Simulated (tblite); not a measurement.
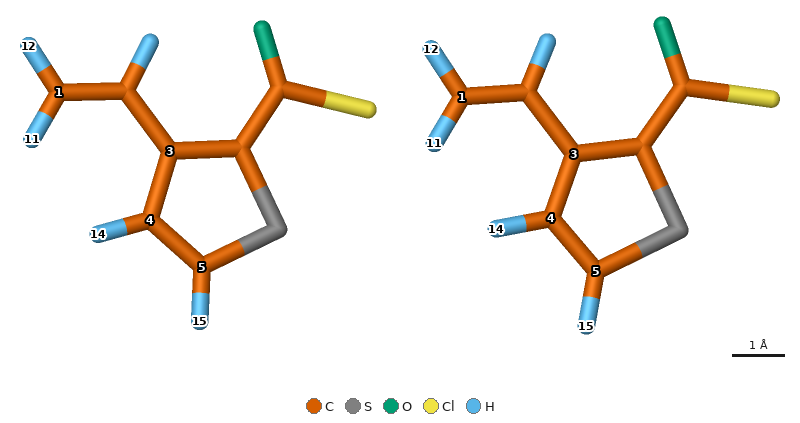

Two geometries of C$_{7}$H$_{5}$ClOS, drawn at one scale. One is the start of a relaxation, the other its converged end. Style: stick. Shown at a tilt.

Computed with tblite, GFN2-xTB geometry optimisation, gas phase. 

Which one is relaxed?

Answer. The left one is the relaxed one. After 39 geometry steps the energy has fallen by 0.903 eV. An H atom moves most after the best rigid fit: 0.28 Å. Largest moves by element: H 0.28 Å, Cl 0.22 Å, C 0.15 Å, O 0.08 Å, S 0.03 Å. Among the contacts that change: Cl–S 3.186 → 2.979 Å, C–S 1.865 → 1.708 Å, C–O 1.261 → 1.193 Å, C–C 1.350 → 1.415 Å. Among the angles between lasting bonds that change: C–C–S 104.8° → 113.1°, S–C–H 127.6° → 119.5°, C–C–Cl 119.3° → 111.7°.
